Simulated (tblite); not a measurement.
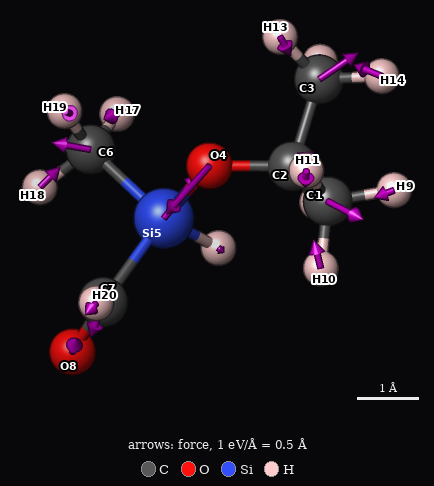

Starting geometry of C5H12O2Si with the computed forces as purple arrows. Style: ball-and-stick. Shown at a tilt.

The calculation used GFN2-xTB geometry optimisation, gas phase in tblite. 

Question: What follows when this structure is relaxed?

Answer: It isn't relaxed: the largest force vector, on an O atom, is 2.60 eV/Å. The final displacements have little in common with the starting forces (cosine between the two patterns 0.14). An O atom moves most after the best rigid fit: 0.88 Å. By element the largest moves are O 0.88 Å, H 0.84 Å, C 0.44 Å, Si 0.25 Å. Near-neighbour distances that change, for instance: O–Si 1.687 → 1.617 Å, C–Si 1.851 → 1.914 Å, C–H 1.127 → 1.086 Å, C–Si 1.866 → 1.904 Å. Bond angles that change, for instance: C–O–Si 116.6° → 132.5°, O–Si–C 110.9° → 99.8°, O–Si–C 107.8° → 116.0°. Among other motions, groups turn about O–Si by about 60°, C–O by about 50°. Over 142 geometry steps the energy falls by 72.0 kJ/mol. Cost: 1.9 s on 1 thread of Arm Neoverse N1, with other jobs on the host.
